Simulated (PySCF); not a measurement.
```xyz
13

F     1.8022   -0.4525   -1.3413
C     1.6875    0.8817   -0.9564
Ge    1.4790    0.8865    1.0749
Si   -0.2445   -0.7939    1.3536
Si   -1.8216   -0.7063   -0.3616
H     0.8076    1.2753   -1.4722
H     2.5746    1.3906   -1.3392
H     0.6367    2.2367    1.1072
H     0.4373   -2.0911    1.4612
H    -0.8117   -0.5875    2.6961
H    -1.2251   -1.0266   -1.6575
H    -2.4056    0.6366   -0.4494
H    -2.9208   -1.6490   -0.1331
```

Geometry: GFN2-xTB.

These are results of PySCF, UKS B3LYP, def2-TZVP-core on Ge, pcH-1 on C F H Si, non-relativistic, mean-field spin-orbit, GIAO, not measurements.

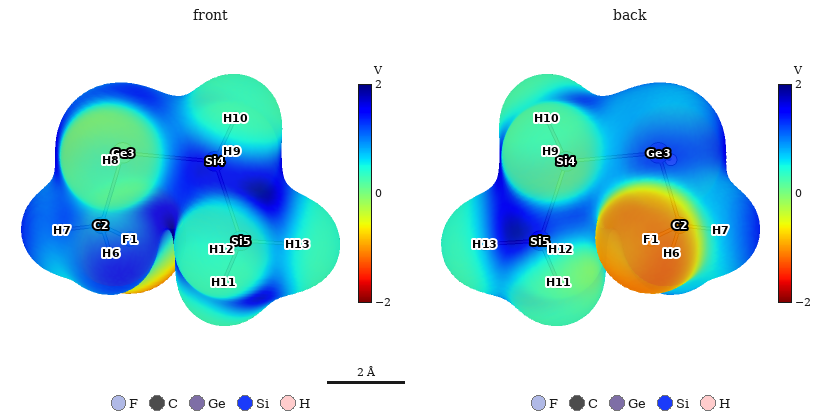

CH₈FGeSi₂ (SMILES F[CH2][GeH][SiH2][SiH3]) (doublet). The molecular electrostatic potential painted on the density surface at 0.004 e/bohr³, seen from the front and from behind; the colour scale runs from red (negative) to blue (positive).

Question: Describe the electrostatic potential map.

Answer: The most negative region (about −1.1 V) lies over F1, the most positive (about +1.9 V) over Si5.

The PySCF run behind this (13 atoms in its input) needed 2.5 min (wall time) on one thread of Arm Neoverse V1, with a peak memory of 1.2 GiB. The host was shared with other jobs.
